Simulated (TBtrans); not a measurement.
# Eigenchannels: Os chain with one Na atom in line

The transmission of an Os chain with one Na atom in line is taken apart here into eigenchannels, independent ways through the junction (PBE in SIESTA and TBtrans, DZP basis). They are numbered by size at each energy, so that one number can stand for different waves at different energies. Spin–orbit coupling is left out. Both spins are treated alike.

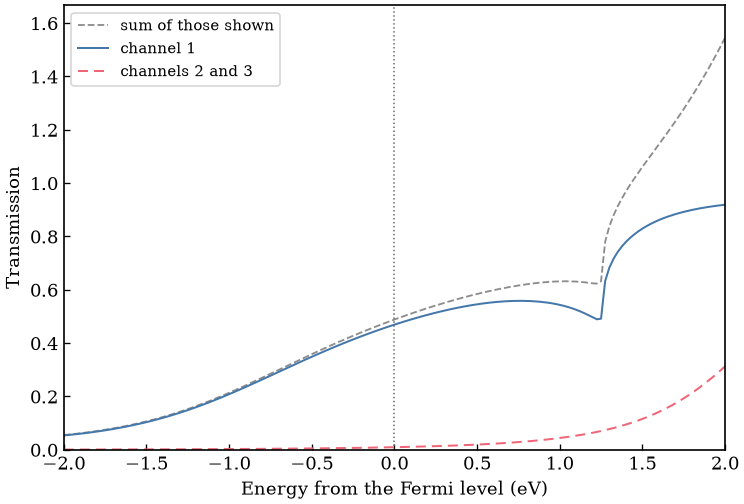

At the Fermi level channel 1, channel 2 and channel 3 pass 0.47, 0.01 and 0.01 of an electron wave for each spin; at low temperature one of them carries about 95 % of the current. In this window channel 2 passes more than a tenth only from 1.45 eV on. The leads are straight, evenly spaced chains, which a free chain of such atoms needn't be.

Unless a measurement is named, the values are calculated.

Measured cost: 2.5 s on 4 MPI ranks of Arm Neoverse V2, shared host (TBtrans, transmission, PBE, NaOs12, 13 atoms, k-mesh 1×1×2, basis DZP, transverse mesh 1×1). The earlier runs whose files it reads are not counted.
